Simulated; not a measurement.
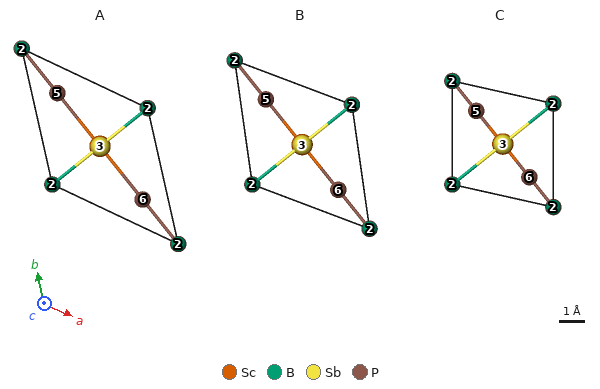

3 geometries from one relaxation of solid ScBSbP3 (a generated structure, set up in Cmmm) (coarse preliminary run), in shuffled order. Style: ball-and-stick. Shown: the cell of the calculation, along the c axis.

Level of theory: DFT PBE, scalar-relativistic, plane waves, PAW. Set-up: plane-wave cutoff 420 eV; k-point mesh 4 × 4 × 2; occupations gaussian; smearing width 0.1 eV; no spin polarisation; cell and atoms relaxed; force threshold 0.04 eV/Å; at most 70 steps.

### Order the frames from highest to lowest energy.

C, B, A. They are steps 0, 7, 21, at +4341 meV per atom, +398 meV per atom relative to the last. The largest moves relative to the cell, 0.093 Å, are those of P atoms. B and Sb and Sc stay in place. The drawn cell changes as follows: a = b 4.161 → 5.599 Å (+34.6 %), c 8.013 → 5.720 Å (−28.6 %), γ 102.6° → 128.0°; the volume changes by +4.4 %. Near-neighbour distances that change, for instance: Sb–Sc 4.006 → 2.860 Å, P–Sc 1.708 → 2.740 Å, P–P 1.539 → 2.292 Å, P–Sc 3.022 → 3.359 Å. New near contacts form, among them: Sb–Sc (4.01 → 2.86 Å). Bond angles that change, for instance: Sc–P–Sc 118.8° → 93.9°, Sc–P–Sc 120.6° → 133.0°. The space group stays Cmmm (No. 65). The energy falls by 4341 meV per atom in 19 accepted moves (21 points after the start). The largest force component goes from 14 to 0.0013 eV/Å. The pressure goes from 70.30 to 0.01 GPa. The SCF was repeated twice at an unchanged geometry on a basis and grid sized afresh for the cell, which shifted the energy by 98.8 meV per atom at most.

Limits of the set-up: the k-point mesh may be coarse for a cell with partly filled bands.

The PBE cell relaxation behind this (6 atoms in its input) took 3.7 min of wall time on one thread of Intel Xeon at 2.5 GHz (Skylake/Cascade Lake), with a peak memory of 0.47 GiB. The command was `dft run input.yaml --threads 1 --pin off --max-ram 2560MiB --backend cpu --events-out ev --progress --plain --runs-dir out`. The host was shared, and the program was a development build.
